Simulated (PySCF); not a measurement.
**C₃H₅BrFGa: NMR shifts at several levels of theory**

How much do the NMR shifts of C₃H₅BrFGa (`C=[C](Br)[Ga]([CH3])[F]`) depend on the level of theory, and what does each level cost?

The runs use PySCF 2.14.0, with density-fitted response routines of our own; the level of theory stands in each step. All values are computed, except where a source is named. Atoms count from 0, in the outputs and in this text.

1 further run of the same task is left out (for a known fault of the program). Runs told in other sessions of the task aren't counted.

## 1. The starting structure

11 atoms, charge 0, multiplicity 1; geometry from: GFN2-xTB. The atoms were then displaced at random by about 0.01 Å, so the start is not that level's minimum.

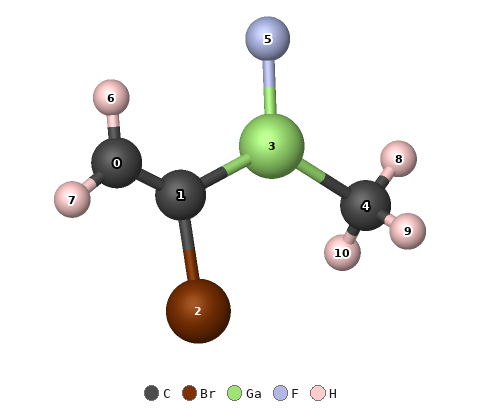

The starting geometry (carbon dark grey, bromine brown, gallium green, fluorine light blue, hydrogen pink), atoms numbered; sticks join atoms by distance.

## 2. Optimising the geometry at PBE0-D3(BJ)/def2-SVP

Job settings and geometry (Å):

```
{"job": {"xc": "PBE0", "basis": "def2-SVP", "d3": "d3bj", "grid": 1, "shake": 0.01, "kind": "geom"}, "charge": 0, "multiplicity": 1}
C      2.539950     0.462360     0.411210
C      1.301430     0.308140    -0.083080
Br     0.901620     0.539790    -1.954710
Ga    -0.429250    -0.196670     0.747740
C     -2.267330    -0.427020    -0.176770
F     -0.292730    -0.449600     2.483910
H      2.690310     0.344590     1.467730
H      3.390520     0.773120    -0.197730
H     -2.950730    -0.864920     0.573850
H     -2.657200     0.547520    -0.466860
H     -2.188490    -1.063140    -1.036020
```

The run is started by

```sh
> OMP_NUM_THREADS=1 python probes_run.py task.json out
```

One launch serves the whole session: the jobs run in the order shown.

Log:

```text
step   0  E = -4714.69783231  max force = 0.037785
step   1  E = -4714.70444368  max force = 0.013102
step   2  E = -4714.70565656  max force = 0.004374
step   3  E = -4714.70589810  max force = 0.003169
step   4  E = -4714.70610639  max force = 0.002135
step   5  E = -4714.70613369  max force = 0.001609
step   6  E = -4714.70615443  max force = 0.000529
step   7  E = -4714.70615626  max force = 0.000267
optimisation converged
```

It took 1.7 min on 1 thread of Arm Neoverse V1, shared host; peak memory 0.62 GiB.

Along the way:

| step | energy from step 0 (eV) | largest force component (eV/Å) |
| --- | --- | --- |
| 0 | 0.0000 | 1.9430 |
| 1 | -0.1799 | 0.6737 |
| 2 | -0.2129 | 0.2249 |
| 3 | -0.2195 | 0.1630 |
| 4 | -0.2251 | 0.1098 |
| 5 | -0.2259 | 0.0827 |
| 6 | -0.2265 | 0.0272 |
| 7 | -0.2265 | 0.0137 |

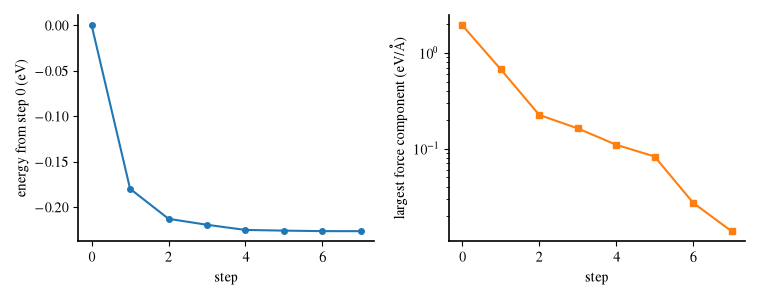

Energy and force, step by step.

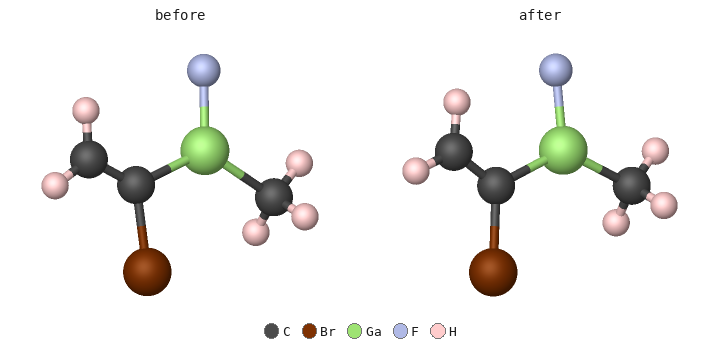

The geometry before (left) and after (right).

Distances of close pairs at the start and the end, largest changes first:

| bond | before (Å) | after (Å) | change (Å) |
| --- | --- | --- | --- |
| Ga3–C4 | 2.070 | 1.943 | -0.127 |
| C1–Ga3 | 1.985 | 1.952 | -0.033 |
| C4–H10 | 1.072 | 1.100 | +0.028 |
| C1–Br2 | 1.928 | 1.905 | -0.023 |
| C0–H6 | 1.074 | 1.095 | +0.022 |
| C4–H9 | 1.089 | 1.101 | +0.012 |
| C4–H8 | 1.106 | 1.098 | -0.007 |
| Ga3–F5 | 1.760 | 1.766 | +0.007 |

The final coordinates are the input of the step that follows.

| at the end point | value |
| --- | --- |
| point group (found at 0.08 Å tolerance) | C1 |
| rotational constants (GHz, main isotopes) | 2.916, 0.822, 0.644 |
| dipole moment (D) | 1.12 |

## 3. Nuclear shieldings: HF/pcSseg-1

Job settings and geometry (Å):

```
{"job": {"kind": "nmr", "xc": "HF", "basis": "pcSseg-1", "pop": false}, "charge": 0, "multiplicity": 1}
C      2.393935     0.454570     0.438003
C      1.254606     0.317963    -0.246738
Br     1.214067     0.614814    -2.128044
Ga    -0.428823    -0.181444     0.606539
C     -2.231366    -0.425956    -0.076142
F     -0.142452    -0.424480     2.332615
H      2.379183     0.275630     1.518428
H      3.345288     0.736645    -0.025595
H     -2.877535    -0.878208     0.688315
H     -2.651678     0.549233    -0.366864
H     -2.217283    -1.064383    -0.971809
```

Level: GIAO HF/pcSseg-1 NMR shielding, non-relativistic, gas phase.

Log:

```text
final grid: 98456 points
cycle   1  E = -4710.9562866320  dE = -1.294e+00  |g| = 8.582e-01  |ddm| = 3.137e+00
cycle   2  E = -4711.0422744946  dE = -8.599e-02  |g| = 5.761e-01  |ddm| = 8.684e-01
cycle   3  E = -4711.0875261222  dE = -4.525e-02  |g| = 7.446e-02  |ddm| = 3.484e-01
cycle   4  E = -4711.0895670021  dE = -2.041e-03  |g| = 2.370e-02  |ddm| = 1.137e-01
cycle   5  E = -4711.0897822153  dE = -2.152e-04  |g| = 6.051e-03  |ddm| = 4.048e-02
cycle   6  E = -4711.0898084949  dE = -2.628e-05  |g| = 2.545e-03  |ddm| = 1.435e-02
cycle   7  E = -4711.0898126663  dE = -4.171e-06  |g| = 8.884e-04  |ddm| = 6.044e-03
cycle   8  E = -4711.0898132600  dE = -5.937e-07  |g| = 3.253e-04  |ddm| = 2.213e-03
cycle   9  E = -4711.0898133247  dE = -6.464e-08  |g| = 8.235e-05  |ddm| = 7.981e-04
cycle  10  E = -4711.0898133293  dE = -4.582e-09  |g| = 3.501e-05  |ddm| = 2.125e-04
cycle  11  E = -4711.0898133299  dE = -6.312e-10  |g| = 1.425e-05  |ddm| = 6.149e-05
converged SCF energy = -4711.0898133299

GIAO shielding tensors (ppm)
atom      isotropic    diamagn.    paramagn.     s11        s22        s33       span
  0 C       37.146     251.554    -214.408   -106.426     65.712    152.150    258.576
  1 C       45.910     259.869    -213.959    -81.814     71.102    148.441    230.255
  2 Br    2271.192    3123.052    -851.859   1778.517   2064.464   2970.596   1192.080
  3 Ga    1553.759    2636.830   -1083.071   1323.183   1382.516   1955.578    632.395
  4 C      203.457     251.810     -48.352    195.777    205.715    208.880     13.102
  5 F      384.380     479.091     -94.711    277.680    403.363    472.098    194.418
  6 H       24.768      29.793      -5.025     21.201     21.903     31.200     10.000
  7 H       24.776      28.803      -4.027     20.502     22.507     31.319     10.816
  8 H       31.423      28.214       3.208     25.323     28.064     40.880     15.557
  9 H       31.459      29.033       2.426     26.184     28.317     39.877     13.694
 10 H       31.340      29.428       1.912     25.557     29.027     39.435     13.878
```

Wall time 16 s (1 thread of Arm Neoverse V1, shared host); peak memory 0.92 GiB.

Shifts follow as δ = σ(reference) − σ, with reference shieldings (ppm) from runs at the same level and on the same kind of geometry: ¹H TMS 31.69, ¹³C TMS 190.8, ¹⁹F CFCl3 246.4, ⁷¹Ga GaH4- 1839, ⁷⁹Br HBr 2633. The references are single molecules in the gas phase, so shifts against H2O, NH3, PH3, H3PO4 or CFCl3 are not on the usual liquid scales and can be off by tens of ppm. Shifts against hydride references such as AlH4− lie on their own scale. Atoms listed in one row are averaged.

| atoms | environment | σ (ppm) | δ (ppm) |
| --- | --- | --- | --- |
| C0 | terminal =CH2 carbon | 37.1 | 153.7 |
| C1 | fully substituted alkene carbon bonded to Br | 45.9 | 144.9 |
| C4 | methyl carbon bonded to Ga | 203.5 | -12.6 |
| H6 | hydrogen on a terminal =CH2 carbon | 24.77 | 6.92 |
| H7 | hydrogen on a terminal =CH2 carbon | 24.78 | 6.91 |
| H8, H9, H10 | hydrogen on a methyl carbon bonded to Ga | 31.41 | 0.28 |
| Br2 | bromine bonded to C | 2271 | 362 |
| Ga3 | Ga bonded to 2 C, F | 1554 | 285 |
| F5 | fluorine bonded to Ga | 384.4 | -138.0 |

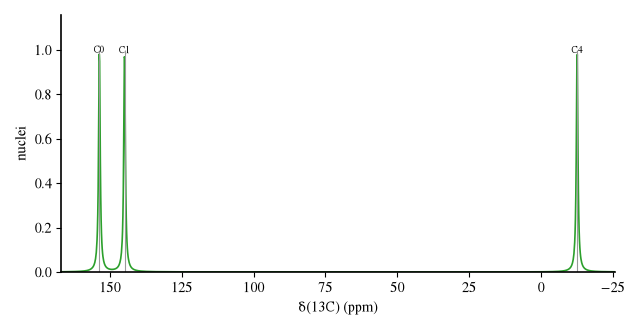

¹³C lines at the computed shifts, without couplings. Lines are broadened to a width of 0.67 ppm (Lorentzian).

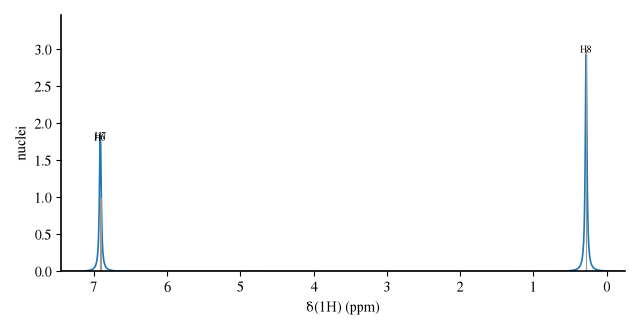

¹H lines at the computed shifts, without couplings. Lines are broadened to a width of 0.03 ppm (Lorentzian).

## 4. Nuclear shieldings: LDA/pcSseg-1

The job, as its differences from that of step 3:

```diff
@@ -1,2 +1,2 @@
-{"job": {"kind": "nmr", "xc": "HF", "basis": "pcSseg-1", "pop": false}, "charge": 0, "multiplicity": 1}
+{"job": {"kind": "nmr", "xc": "LDA", "basis": "pcSseg-1", "pop": false}, "charge": 0, "multiplicity": 1}
 C      2.393935     0.454570     0.438003
```

Level: GIAO LDA/pcSseg-1 NMR shielding, non-relativistic, gas phase.

Log:

```text
coarse grid: 47952 points
cycle   1  E = -4707.1788054982  dE = -1.292e+00  |g| = 1.852e+00  |ddm| = 3.469e+00
cycle   2  E = -4705.8589951690  dE =  1.320e+00  |g| = 3.311e+00  |ddm| = 2.878e+00
cycle   3  E = -4707.3072033772  dE = -1.448e+00  |g| = 9.900e-01  |ddm| = 2.512e+00
cycle   4  E = -4707.4593959172  dE = -1.522e-01  |g| = 2.682e-01  |ddm| = 7.245e-01
cycle   5  E = -4707.4623855158  dE = -2.990e-03  |g| = 1.960e-01  |ddm| = 2.965e-01
cycle   6  E = -4707.4704836032  dE = -8.098e-03  |g| = 7.472e-02  |ddm| = 1.840e-01
cycle   7  E = -4707.4718669901  dE = -1.383e-03  |g| = 1.719e-02  |ddm| = 7.208e-02
cycle   8  E = -4707.4719234061  dE = -5.642e-05  |g| = 6.208e-03  |ddm| = 1.538e-02
cycle   9  E = -4707.4719306115  dE = -7.205e-06  |g| = 1.148e-03  |ddm| = 5.291e-03
final grid: 98456 points
cycle  10  E = -4707.4719785961  dE =  1.141e-06  |g| = 2.687e-03  |ddm| = 3.185e-03
cycle  11  E = -4707.4719717369  dE =  6.859e-06  |g| = 6.427e-03  |ddm| = 7.123e-03
cycle  12  E = -4707.4719800419  dE = -8.305e-06  |g| = 3.330e-04  |ddm| = 4.982e-03
cycle  13  E = -4707.4719800609  dE = -1.908e-08  |g| = 9.169e-05  |ddm| = 3.159e-04
cycle  14  E = -4707.4719800632  dE = -2.277e-09  |g| = 2.141e-05  |ddm| = 1.002e-04
cycle  15  E = -4707.4719800633  dE = -1.110e-10  |g| = 8.087e-06  |ddm| = 2.185e-05
converged SCF energy = -4707.4719800633

GIAO shielding tensors (ppm)
atom      isotropic    diamagn.    paramagn.     s11        s22        s33       span
  0 C       31.379     252.583    -221.203    -85.744     42.893    136.990    222.734
  1 C       16.688     259.868    -243.180    -86.430     30.555    105.940    192.369
  2 Br    1828.812    3122.360   -1293.548   1160.862   1586.322   2739.252   1578.390
  3 Ga    1219.189    2640.186   -1420.997    956.188   1092.428   1608.952    652.765
  4 C      187.689     253.506     -65.817    172.543    191.258    199.267     26.724
  5 F      250.218     477.965    -227.748     55.738    300.401    394.513    338.775
  6 H       24.093      29.653      -5.560     20.876     21.547     29.855      8.979
  7 H       24.089      28.231      -4.142     20.593     22.689     28.984      8.391
  8 H       30.360      27.522       2.838     24.838     27.423     38.818     13.981
  9 H       30.456      28.659       1.796     25.558     27.540     38.269     12.711
 10 H       30.234      29.113       1.121     24.822     28.222     37.658     12.836
```

It took 28 s on 1 thread of Arm Neoverse V1, shared host; peak memory 0.83 GiB.

This run: δ C1 164.0, C0 149.3, C4 -7.0, Br2 751, H7 6.74, H6 6.74 ppm.

## 5. Nuclear shieldings: PBE/pcSseg-1

The job, as its differences from that of step 4:

```diff
@@ -1,2 +1,2 @@
-{"job": {"kind": "nmr", "xc": "LDA", "basis": "pcSseg-1", "pop": false}, "charge": 0, "multiplicity": 1}
+{"job": {"kind": "nmr", "xc": "PBE", "basis": "pcSseg-1", "pop": false}, "charge": 0, "multiplicity": 1}
 C      2.393935     0.454570     0.438003
```

With the program's defaults for keys left out, this is: GIAO PBE/pcSseg-1 NMR shielding, non-relativistic, gas phase.

Log:

```text
coarse grid: 47952 points
cycle   1  E = -4714.5218259579  dE = -1.278e+00  |g| = 1.759e+00  |ddm| = 3.464e+00
cycle   2  E = -4713.0865166897  dE =  1.435e+00  |g| = 3.341e+00  |ddm| = 2.945e+00
cycle   3  E = -4714.6511852776  dE = -1.565e+00  |g| = 9.558e-01  |ddm| = 2.532e+00
cycle   4  E = -4714.7952577432  dE = -1.441e-01  |g| = 2.502e-01  |ddm| = 7.175e-01
cycle   5  E = -4714.7982358032  dE = -2.978e-03  |g| = 1.777e-01  |ddm| = 2.727e-01
cycle   6  E = -4714.8048101281  dE = -6.574e-03  |g| = 7.000e-02  |ddm| = 1.690e-01
cycle   7  E = -4714.8060240708  dE = -1.214e-03  |g| = 1.633e-02  |ddm| = 6.698e-02
cycle   8  E = -4714.8060752895  dE = -5.122e-05  |g| = 6.335e-03  |ddm| = 1.585e-02
cycle   9  E = -4714.8060832039  dE = -7.914e-06  |g| = 1.304e-03  |ddm| = 5.821e-03
final grid: 98456 points
cycle  10  E = -4714.8060976810  dE =  1.495e-06  |g| = 3.041e-03  |ddm| = 3.620e-03
cycle  11  E = -4714.8060893776  dE =  8.303e-06  |g| = 7.049e-03  |ddm| = 7.972e-03
cycle  12  E = -4714.8060995772  dE = -1.020e-05  |g| = 3.713e-04  |ddm| = 5.556e-03
cycle  13  E = -4714.8060996019  dE = -2.469e-08  |g| = 8.476e-05  |ddm| = 3.123e-04
cycle  14  E = -4714.8060996039  dE = -1.999e-09  |g| = 2.262e-05  |ddm| = 9.805e-05
cycle  15  E = -4714.8060996040  dE = -1.346e-10  |g| = 6.202e-06  |ddm| = 2.179e-05
converged SCF energy = -4714.8060996040

GIAO shielding tensors (ppm)
atom      isotropic    diamagn.    paramagn.     s11        s22        s33       span
  0 C       36.713     251.711    -214.999    -78.957     52.571    136.525    215.482
  1 C       24.255     259.838    -235.583    -75.009     36.444    111.331    186.340
  2 Br    1875.312    3123.084   -1247.773   1231.023   1634.840   2760.073   1529.050
  3 Ga    1282.356    2640.204   -1357.848   1050.053   1146.277   1650.738    600.684
  4 C      187.354     252.417     -65.063    175.221    190.248    196.593     21.372
  5 F      261.714     478.383    -216.669     74.515    313.646    396.980    322.465
  6 H       24.504      30.097      -5.593     21.247     21.976     30.290      9.043
  7 H       24.551      28.649      -4.098     20.918     23.170     29.565      8.647
  8 H       30.812      27.862       2.950     25.445     27.935     39.056     13.611
  9 H       30.860      29.014       1.846     26.116     28.074     38.390     12.273
 10 H       30.658      29.464       1.194     25.389     28.751     37.835     12.446
```

Run time: 32 s. Hardware: 1 thread of Arm Neoverse V1, shared host; peak memory 0.81 GiB.

Key values: δ C1 155.8, C0 143.3, C4 -7.3, Br2 676, H6 6.69, H7 6.65 ppm.

## 6. NMR shieldings: BLYP/pcSseg-1

The job, as its differences from that of step 5:

```diff
@@ -1,2 +1,2 @@
-{"job": {"kind": "nmr", "xc": "PBE", "basis": "pcSseg-1", "pop": false}, "charge": 0, "multiplicity": 1}
+{"job": {"kind": "nmr", "xc": "BLYP", "basis": "pcSseg-1", "pop": false}, "charge": 0, "multiplicity": 1}
 C      2.393935     0.454570     0.438003
```

Method: GIAO BLYP/pcSseg-1 NMR shielding, non-relativistic, gas phase.

Log:

```text
coarse grid: 47952 points
cycle   1  E = -4715.4701034491  dE = -1.251e+00  |g| = 1.807e+00  |ddm| = 3.448e+00
cycle   2  E = -4713.8094966588  dE =  1.661e+00  |g| = 3.541e+00  |ddm| = 3.110e+00
cycle   3  E = -4715.6044017367  dE = -1.795e+00  |g| = 1.016e+00  |ddm| = 2.670e+00
cycle   4  E = -4715.7654888724  dE = -1.611e-01  |g| = 2.565e-01  |ddm| = 7.530e-01
cycle   5  E = -4715.7684934005  dE = -3.005e-03  |g| = 1.847e-01  |ddm| = 2.861e-01
cycle   6  E = -4715.7754316471  dE = -6.938e-03  |g| = 7.640e-02  |ddm| = 1.755e-01
cycle   7  E = -4715.7768575464  dE = -1.426e-03  |g| = 1.880e-02  |ddm| = 7.187e-02
cycle   8  E = -4715.7769260360  dE = -6.849e-05  |g| = 7.267e-03  |ddm| = 1.759e-02
cycle   9  E = -4715.7769359044  dE = -9.868e-06  |g| = 1.489e-03  |ddm| = 6.290e-03
final grid: 98456 points
cycle  10  E = -4715.7769472037  dE =  1.975e-06  |g| = 3.495e-03  |ddm| = 4.214e-03
cycle  11  E = -4715.7769357946  dE =  1.141e-05  |g| = 8.299e-03  |ddm| = 9.125e-03
cycle  12  E = -4715.7769496726  dE = -1.388e-05  |g| = 4.273e-04  |ddm| = 6.382e-03
cycle  13  E = -4715.7769497085  dE = -3.591e-08  |g| = 1.027e-04  |ddm| = 3.789e-04
cycle  14  E = -4715.7769497115  dE = -2.923e-09  |g| = 2.613e-05  |ddm| = 1.155e-04
cycle  15  E = -4715.7769497116  dE = -1.637e-10  |g| = 7.531e-06  |ddm| = 2.572e-05
converged SCF energy = -4715.7769497116

GIAO shielding tensors (ppm)
atom      isotropic    diamagn.    paramagn.     s11        s22        s33       span
  0 C       33.023     251.313    -218.289    -83.472     51.614    130.927    214.399
  1 C       15.468     259.318    -243.850    -84.390     26.419    104.376    188.765
  2 Br    1838.897    3123.457   -1284.560   1179.487   1568.013   2769.190   1589.702
  3 Ga    1269.370    2640.574   -1371.203   1023.716   1145.568   1638.828    615.112
  4 C      182.232     250.718     -68.486    169.818    184.984    191.894     22.076
  5 F      255.608     479.180    -223.572     63.071    309.836    393.918    330.847
  6 H       24.820      30.481      -5.661     21.635     22.280     30.544      8.909
  7 H       24.863      28.734      -3.871     21.330     23.494     29.763      8.433
  8 H       30.966      27.957       3.009     25.789     28.200     38.910     13.121
  9 H       30.997      29.154       1.843     26.427     28.336     38.228     11.802
 10 H       30.792      29.601       1.191     25.693     29.008     37.675     11.982
```

Run time: 32 s. Hardware: 1 thread of Arm Neoverse V1, shared host; peak memory 0.81 GiB.

Key values: δ C1 159.8, C0 142.3, C4 -6.9, Br2 674, H6 6.54, H7 6.50 ppm.

## 7. Shielding tensors: BP86/pcSseg-1

The job, as its differences from that of step 6:

```diff
@@ -1,2 +1,2 @@
-{"job": {"kind": "nmr", "xc": "BLYP", "basis": "pcSseg-1", "pop": false}, "charge": 0, "multiplicity": 1}
+{"job": {"kind": "nmr", "xc": "BP86", "basis": "pcSseg-1", "pop": false}, "charge": 0, "multiplicity": 1}
 C      2.393935     0.454570     0.438003
```

Method: GIAO BP86/pcSseg-1 NMR shielding, non-relativistic, gas phase.

Log:

```text
coarse grid: 47952 points
cycle   1  E = -4715.9955744082  dE = -1.276e+00  |g| = 1.751e+00  |ddm| = 3.450e+00
cycle   2  E = -4714.5933457429  dE =  1.402e+00  |g| = 3.319e+00  |ddm| = 2.898e+00
cycle   3  E = -4716.1262854805  dE = -1.533e+00  |g| = 9.397e-01  |ddm| = 2.491e+00
cycle   4  E = -4716.2653710031  dE = -1.391e-01  |g| = 2.514e-01  |ddm| = 7.031e-01
cycle   5  E = -4716.2688197902  dE = -3.449e-03  |g| = 1.725e-01  |ddm| = 2.679e-01
cycle   6  E = -4716.2749483435  dE = -6.129e-03  |g| = 6.904e-02  |ddm| = 1.644e-01
cycle   7  E = -4716.2761301349  dE = -1.182e-03  |g| = 1.606e-02  |ddm| = 6.572e-02
cycle   8  E = -4716.2761791285  dE = -4.899e-05  |g| = 6.093e-03  |ddm| = 1.520e-02
cycle   9  E = -4716.2761864831  dE = -7.355e-06  |g| = 1.263e-03  |ddm| = 5.629e-03
final grid: 98456 points
cycle  10  E = -4716.2762101232  dE =  1.236e-06  |g| = 2.882e-03  |ddm| = 3.517e-03
cycle  11  E = -4716.2762026097  dE =  7.513e-06  |g| = 6.674e-03  |ddm| = 7.484e-03
cycle  12  E = -4716.2762117542  dE = -9.145e-06  |g| = 3.411e-04  |ddm| = 5.207e-03
cycle  13  E = -4716.2762117750  dE = -2.079e-08  |g| = 8.334e-05  |ddm| = 2.945e-04
cycle  14  E = -4716.2762117769  dE = -1.923e-09  |g| = 2.105e-05  |ddm| = 9.450e-05
cycle  15  E = -4716.2762117770  dE = -8.367e-11  |g| = 6.507e-06  |ddm| = 2.070e-05
converged SCF energy = -4716.2762117770

GIAO shielding tensors (ppm)
atom      isotropic    diamagn.    paramagn.     s11        s22        s33       span
  0 C       36.284     252.152    -215.868    -79.121     52.145    135.828    214.949
  1 C       23.469     260.094    -236.625    -75.262     36.200    109.469    184.731
  2 Br    1874.870    3123.179   -1248.310   1230.256   1630.491   2763.861   1533.605
  3 Ga    1271.798    2640.440   -1368.643   1032.497   1140.485   1642.412    609.916
  4 C      186.072     253.133     -67.061    173.758    188.819    195.639     21.881
  5 F      262.472     478.439    -215.967     76.441    315.384    395.591    319.150
  6 H       24.580      30.125      -5.545     21.349     22.054     30.337      8.988
  7 H       24.610      28.673      -4.063     21.010     23.195     29.625      8.614
  8 H       30.840      27.978       2.861     25.500     28.003     39.017     13.516
  9 H       30.888      29.181       1.708     26.179     28.128     38.358     12.180
 10 H       30.690      29.641       1.050     25.462     28.810     37.799     12.337
```

It took 32 s on 1 thread of Arm Neoverse V1, shared host; peak memory 0.81 GiB.

Key values: δ C1 156.3, C0 143.5, C4 -6.3, Br2 672, H6 6.69, H7 6.66 ppm.

## 8. NMR shieldings: OPBE/pcSseg-1

The job, as its differences from that of step 7:

```diff
@@ -1,2 +1,2 @@
-{"job": {"kind": "nmr", "xc": "BP86", "basis": "pcSseg-1", "pop": false}, "charge": 0, "multiplicity": 1}
+{"job": {"kind": "nmr", "xc": "OPBE", "basis": "pcSseg-1", "pop": false}, "charge": 0, "multiplicity": 1}
 C      2.393935     0.454570     0.438003
```

With the program's defaults for keys left out, this is: GIAO OPBE/pcSseg-1 NMR shielding, non-relativistic, gas phase.

Log:

```text
coarse grid: 47952 points
cycle   1  E = -4716.6916740240  dE = -1.353e+00  |g| = 1.431e+00  |ddm| = 3.454e+00
cycle   2  E = -4715.6061981751  dE =  1.085e+00  |g| = 2.819e+00  |ddm| = 2.589e+00
cycle   3  E = -4716.8123782254  dE = -1.206e+00  |g| = 6.988e-01  |ddm| = 2.172e+00
cycle   4  E = -4716.8923333260  dE = -7.996e-02  |g| = 2.465e-01  |ddm| = 6.232e-01
cycle   5  E = -4716.8993122226  dE = -6.979e-03  |g| = 1.204e-01  |ddm| = 2.290e-01
cycle   6  E = -4716.9021890343  dE = -2.877e-03  |g| = 5.409e-02  |ddm| = 1.227e-01
cycle   7  E = -4716.9029382738  dE = -7.492e-04  |g| = 1.051e-02  |ddm| = 5.298e-02
cycle   8  E = -4716.9029589715  dE = -2.070e-05  |g| = 5.417e-03  |ddm| = 1.504e-02
cycle   9  E = -4716.9029660364  dE = -7.065e-06  |g| = 1.057e-03  |ddm| = 5.979e-03
final grid: 98456 points
cycle  10  E = -4716.9030154621  dE =  7.667e-07  |g| = 2.287e-03  |ddm| = 3.211e-03
cycle  11  E = -4716.9030114355  dE =  4.027e-06  |g| = 4.910e-03  |ddm| = 5.800e-03
cycle  12  E = -4716.9030166003  dE = -5.165e-06  |g| = 3.699e-04  |ddm| = 3.974e-03
cycle  13  E = -4716.9030166270  dE = -2.673e-08  |g| = 1.057e-04  |ddm| = 3.326e-04
cycle  14  E = -4716.9030166303  dE = -3.323e-09  |g| = 2.620e-05  |ddm| = 1.277e-04
cycle  15  E = -4716.9030166304  dE = -1.310e-10  |g| = 4.283e-06  |ddm| = 1.983e-05
converged SCF energy = -4716.9030166304

GIAO shielding tensors (ppm)
atom      isotropic    diamagn.    paramagn.     s11        s22        s33       span
  0 C       46.397     251.457    -205.060    -66.822     61.591    144.422    211.244
  1 C       40.379     260.731    -220.352    -54.075     53.496    121.717    175.793
  2 Br    1935.622    3124.565   -1188.943   1312.194   1735.867   2758.804   1446.610
  3 Ga    1350.266    2640.739   -1290.473   1152.268   1186.961   1711.569    559.301
  4 C      192.868     253.394     -60.526    183.771    194.525    200.309     16.538
  5 F      290.555     478.007    -187.452    126.028    342.187    403.451    277.424
  6 H       24.354      29.859      -5.505     21.034     21.889     30.140      9.106
  7 H       24.484      28.701      -4.217     20.627     23.047     29.777      9.150
  8 H       30.918      27.923       2.995     25.434     27.960     39.359     13.925
  9 H       30.938      29.035       1.903     26.139     28.117     38.558     12.419
 10 H       30.768      29.468       1.300     25.436     28.793     38.075     12.639
```

It took 32 s on 1 thread of Arm Neoverse V1, shared host; peak memory 0.81 GiB.

This run: δ C1 144.8, C0 138.7, C4 -7.7, Br2 626, H6 6.87, H7 6.75 ppm.

(Part 1 of 2 ends here.)
